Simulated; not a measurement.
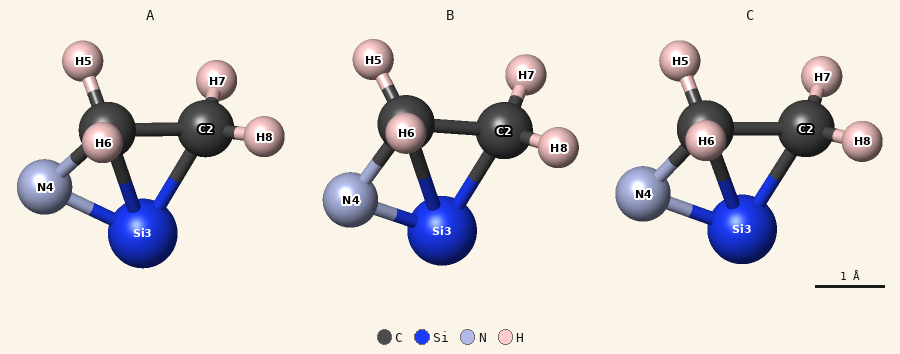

3 geometries from one relaxation of C2H4NSi (charge +1), in shuffled order. Style: ball-and-stick. Shown from a free direction.

Computed with an electronic-structure code, RKS PBE0-D4/def2-TZVP. (force threshold 0.005 eV/Å; at most 200 steps)

Order the frames from highest to lowest energy.

B, C, A. They are steps 0, 11, 19, at +7.15 kcal/mol, +0.55 kcal/mol relative to the last. The N atom moves most after the best rigid fit: 0.29 Å. Largest moves by element: N 0.29 Å, H 0.20 Å, Si 0.17 Å, C 0.11 Å. Near-neighbour distances that change, for instance: C–Si 2.167 → 2.045 Å, C–H 1.092 → 1.114 Å, N–Si 1.632 → 1.647 Å, C–Si 1.909 → 1.921 Å. Among the angles between lasting bonds that change: C–C–H 111.4° → 100.7°, Si–C–H 116.9° → 107.7°, N–C–H 107.1° → 98.8°. After 18 accepted moves (19 points after the start) the energy has fallen by 7.15 kcal/mol. Largest force component: 1.6 eV/Å at the start, 0.0021 eV/Å at the end. The line search rejected the trial step at point 10 of the run.

Timing: the PBE0-D4/def2-TZVP relaxation behind this (8 atoms in its input) took 64 s of wall time on 2 threads of Arm Neoverse V1. Launch command: `dft run in.yaml --threads 2 --pin off --events-out ev --progress --plain --max-ram 4352MiB`. The host was shared, and the program was a development build.
